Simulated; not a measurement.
```yaml
atoms:
  - { symbol: O, position_ang: [0.1456, 0.0588, -1.5449] }
  - { symbol: H, position_ang: [-0.6367, 0.3853, -2.0224] }
  - { symbol: H, position_ang: [0.5057, -0.7452, -1.9578] }
  - { symbol: H, position_ang: [-0.0005, -0.0309, -0.5314] }
  - { symbol: O, position_ang: [0.2252, 0.4051, 3.1067] }
  - { symbol: C, position_ang: [0.0025, 0.1184, 2.0276] }
  - { symbol: O, position_ang: [-0.2417, -0.1916, 0.9222] }
```

Geometry: PBE0-D4/def2-TZVP.

Level of theory: RKS PBE0-D4/def2-TZVPPD.

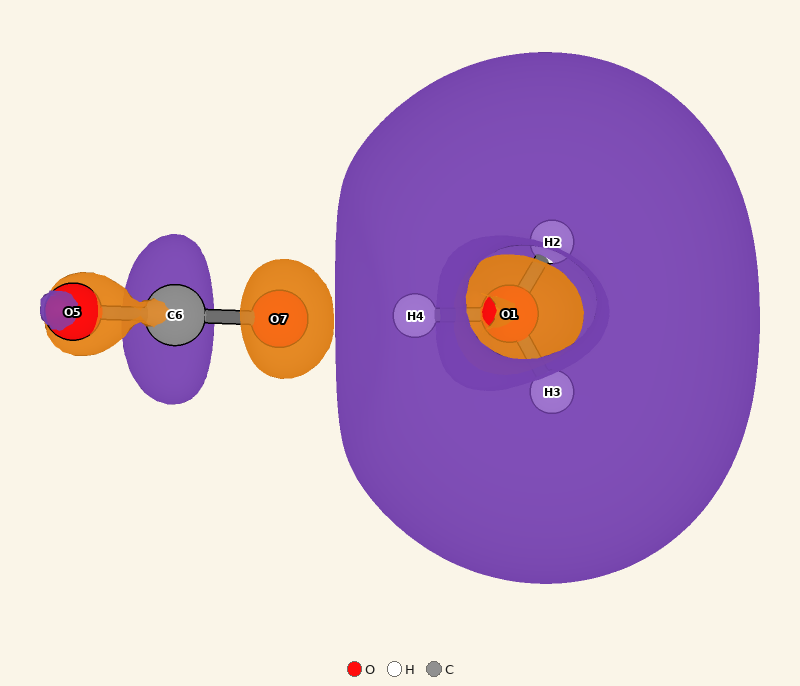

H3O···CO2 (SMILES [OH3+].O=C=O) (charge +1). One frontier orbital at ±0.06 Å⁻³ᐟ² (orange and purple are the two phases), seen across its widest extent.

### Which orbital is it: HOMO or LUMO?

The LUMO, at −5.98 eV. By Hirshfeld shares it lies mainly on H2 (about 30 %), H3 (about 30 %), O1 (about 20 %) and H4 (about 10 %).

Cost: the PBE0-D4/def2-TZVPPD run behind this (7 atoms in its input) took 1.3 s (wall time) on 4 threads of Arm Neoverse V1. The command was `dft run in.yaml --threads 4 --pin off --events-out ev --progress --plain --max-ram 9574MiB`. The host was shared, and the program was a development build.
